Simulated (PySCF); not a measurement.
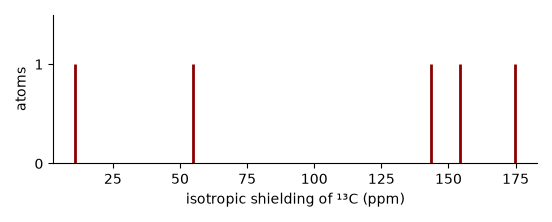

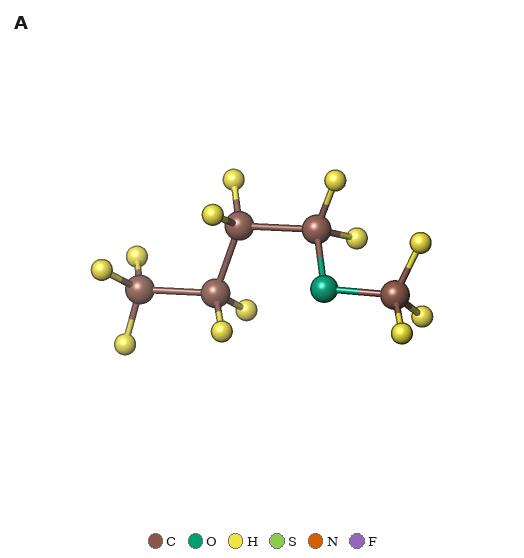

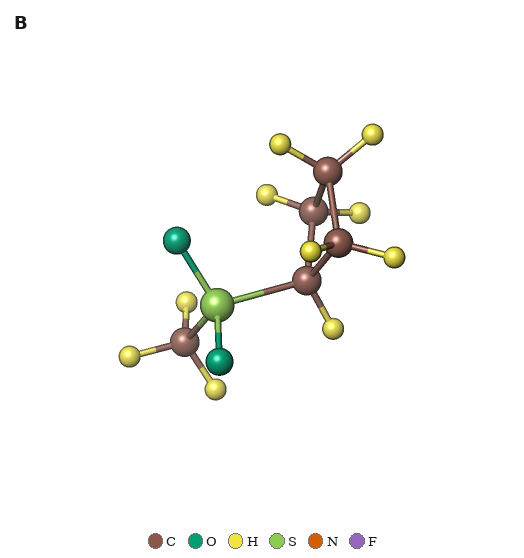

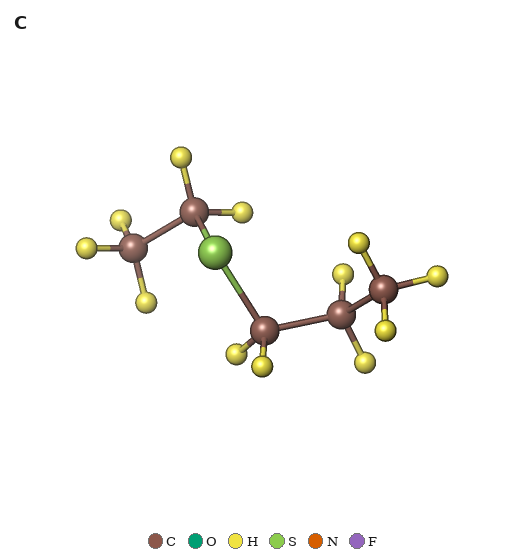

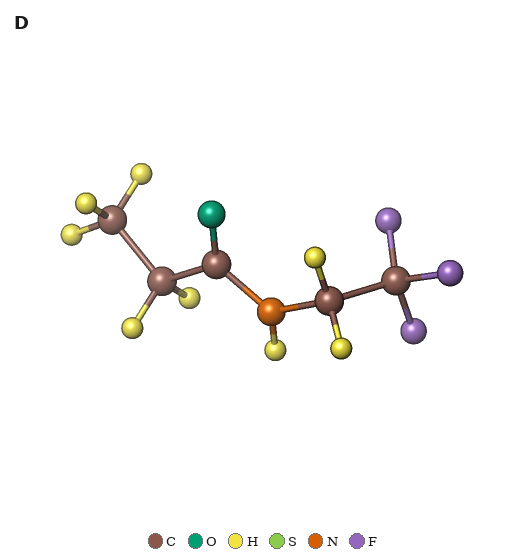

The sticks are computed shieldings of one of the molecules, for one fixed geometry (PBE0-D3(BJ)/def2-SVP) with near-equal lines merged to their mean. Low shielding means a high chemical shift. Method: GIAO PBE0/pcSseg-1 NMR shielding, non-relativistic, gas phase (PySCF 2.14.0).

### Which molecule gives this pattern?

D, `CCC(=O)NCC(F)(F)F`. Its 5 C atoms give lines at 11.0, 55.0, 143.4, 154.4, 174.9 ppm.

Timing: 4 timed runs behind this (PBE0/pcSseg-1 NMR shielding; inputs of 18 atoms) took 18 to 46 s of wall time each, on one thread (processor not recorded).
